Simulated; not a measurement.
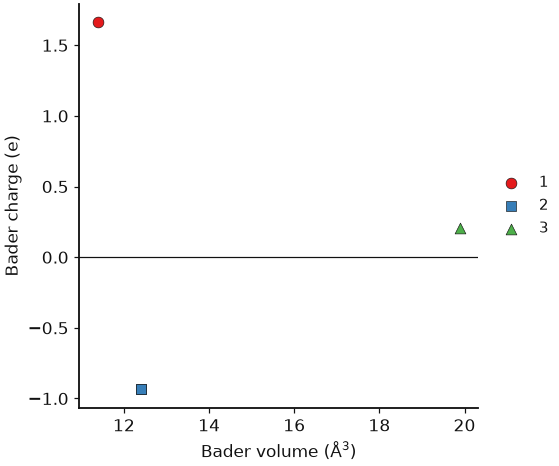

Bader charges of the atoms (positive: electrons lost), against the volumes of their basins.

Structure: ScCuF2, space group R-3m, 4 atoms in the cell.

DFT with PBE0, PAW plane waves, spin-polarised, 4×4×2 k mesh, Gaussian smearing of 0.046 eV.

Q: Which number is which element?

A: 1 is Sc; 2 is F; 3 is Cu. The Bader charges are Sc +1.66 e, Cu +0.21 e and F −0.94 e.

The structure was built from a prototype or by substitution, so it need not be a known phase. The atoms aren't at rest in this cell (largest force 2.7 eV/Å), so the relaxed material can differ. The cell is at 13 GPa in this functional.

The run behind this (4 atoms in its input) took 4.9 min of wall time on 2 threads (processor not recorded). The program was a development build.
